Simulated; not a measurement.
# Does disorder add resistance in series? Au(111) layers with 75 % Nb

Two lengths of the disordered region are known. What area resistance does the third give?

Set-up. Plane waves with PAW datasets at their recommended cutoffs (420 eV for most), Fermi-Dirac smearing; ballistic transmission by layer matching. The area resistance is RA = A (h/2e²)(1/T − 1/N), with T the zone-mean transmission per spin and N the lead's channels, both averaged over a few energies near the Fermi level; for magnets each spin is taken apart, with h/e², and the two conduct in parallel. Lateral cell 2x2, PBE, a fresh random draw for each length.

The runs, with one result withheld:

| length (Å) | channels N | RA (fΩ m²) |
| --- | --- | --- |
| 9.42 | 3.210 | 2.28 |
| 18.8 | 3.210 | 2.44 |
| 28.3 | 3.210 | ? |

**Fit on the rows shown.**

Ohm's law makes RA linear in the length: the slope is (2.44 − 2.28)/(18.8 − 9.42) = 0.0164 fΩ m² per Å, or 16 µΩ cm. Then 2.44 + 0.0164 × 9.42. Predicted: 2.59 fΩ m².

What the run gave:

3.39 fΩ m², so the prediction is 24 % too low. The three lengths together give 59 µΩ cm. Single draws scatter; these runs don't part the causes of the miss, and leave the question open.

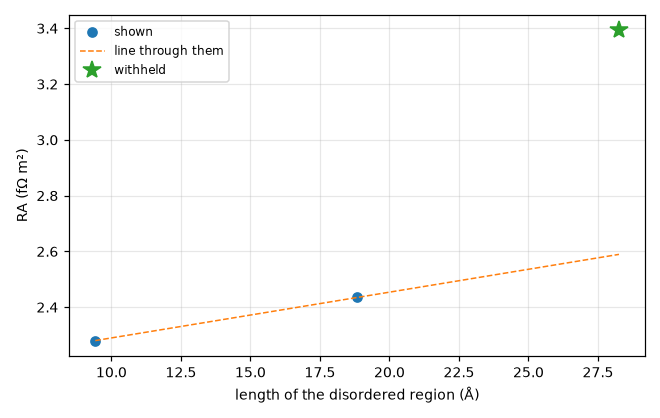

Area resistance against length.

**Limits.** The scatterers repeat sideways with the small cell. The slope is a raw one; a model of isotropic scattering puts it 1.01 times the bulk value over these lengths. Atoms sit unrelaxed on the host's lattice, and the pair may not mix at random in practice. Spin-orbit coupling is left out, which matters for Au.

Measured cost of this study's runs, whether or not they are used above (SCF and transmission, PBE, k-mesh 5×5×1, cutoff 420 eV), all on 4 threads of Arm Neoverse V2, shared host:

| formula | atoms | wall time |
| --- | --- | --- |
| Nb3Au7 | 40 | 8.4 min |
| Nb3Au4 | 56 | 15 min |
| NbAu | 72 | 25 min |
